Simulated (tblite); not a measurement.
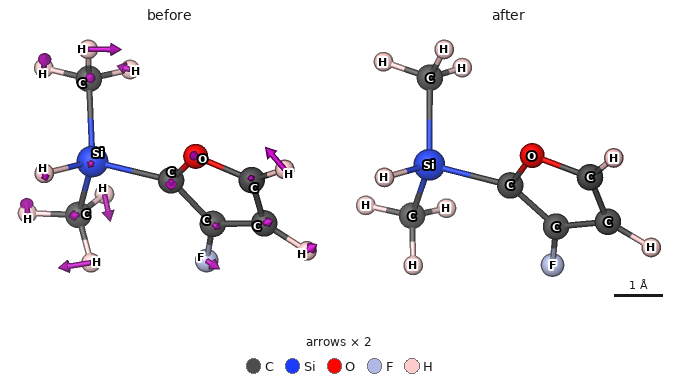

The structure of C$_{6}$H$_{9}$FOSi before (left) and after (right) a relaxation, at one scale. The purple arrows give the displacements, magnified 2 times.

A ball-and-stick model, seen at a tilt.

Computed with tblite, GFN2-xTB geometry optimisation, gas phase. 

What changed between the two?

Answer. The energy falls by 50.7 kJ/mol in 101 geometry steps. The largest move after the best rigid fit is that of an H atom, 0.39 Å. By element the largest moves are H 0.39 Å, F 0.18 Å, C 0.15 Å, O 0.11 Å, Si 0.09 Å. Near-neighbour distances that change, for instance: C–Si 1.848 → 1.902 Å, C–C 1.363 → 1.412 Å, C–O 1.310 → 1.355 Å, C–H 1.128 → 1.086 Å. Among the angles between lasting bonds that change: O–C–H 128.3° → 117.4°, Si–C–C 124.8° → 134.0°, H–C–H 116.0° → 107.2°.

The GFN2-xTB geometry optimisation behind this (18 atoms in its input) took 2.8 s (wall time) on one thread of Intel Xeon at 2.5 GHz, with a peak memory of 0.18 GiB. The host was shared, so the time is rough.
